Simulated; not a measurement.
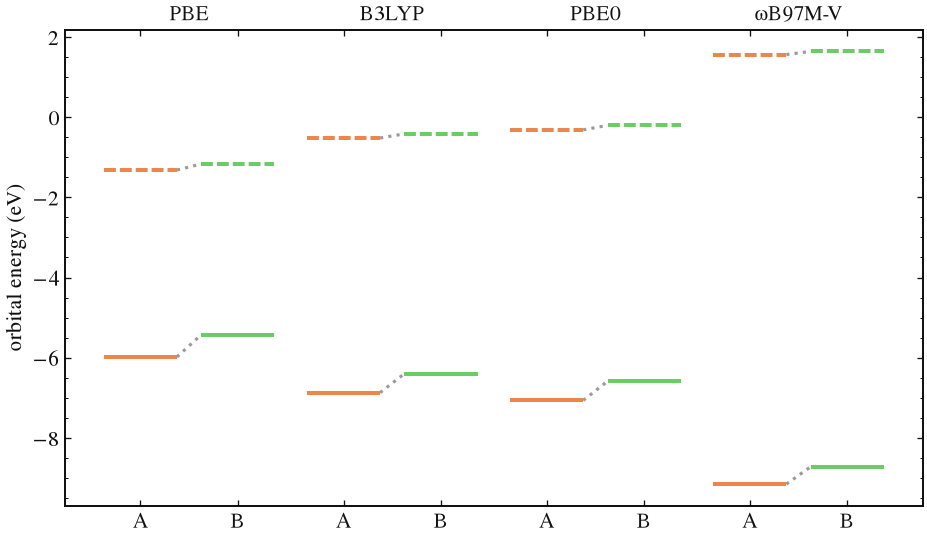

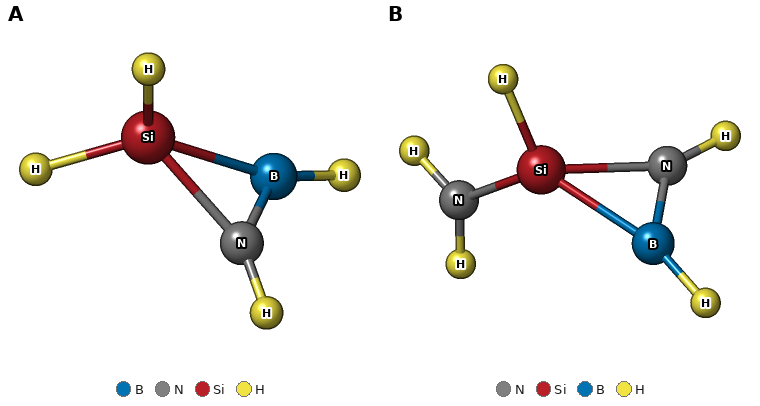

One change: A, BSiNH₄ (SMILES B1N[SiH2]1), becomes B, BSiN₂H₅ (SMILES N[Si@H]1BN1). H on Si is replaced by NH₂. HOMO (solid) and LUMO (dashed) computed in def2-TZVPP at PBE0-D4/def2-TZVP geometries, both minima by their frequencies, gas phase. Empty levels above zero depend strongly on the basis.

### What does the change do to HOMO and LUMO?

PBE: the HOMO rises by 0.56 eV, the LUMO rises by 0.15 eV, and the separation goes from 4.66 to 4.26 eV. B3LYP: the HOMO rises by 0.48 eV, the LUMO rises by 0.10 eV, and the separation goes from 6.35 to 5.98 eV. PBE0: the HOMO rises by 0.48 eV, the LUMO rises by 0.11 eV, and the separation goes from 6.75 to 6.38 eV. ωB97M-V: the HOMO rises by 0.43 eV, the LUMO rises by 0.08 eV, and the separation goes from 10.71 to 10.36 eV.

### Do the functionals agree on the effect?

They agree on the direction for both levels; the HOMO shift lies between 0.43 and 0.56 eV and the LUMO shift between 0.08 and 0.15 eV, while the separations themselves differ by up to 6.1 eV between functionals.
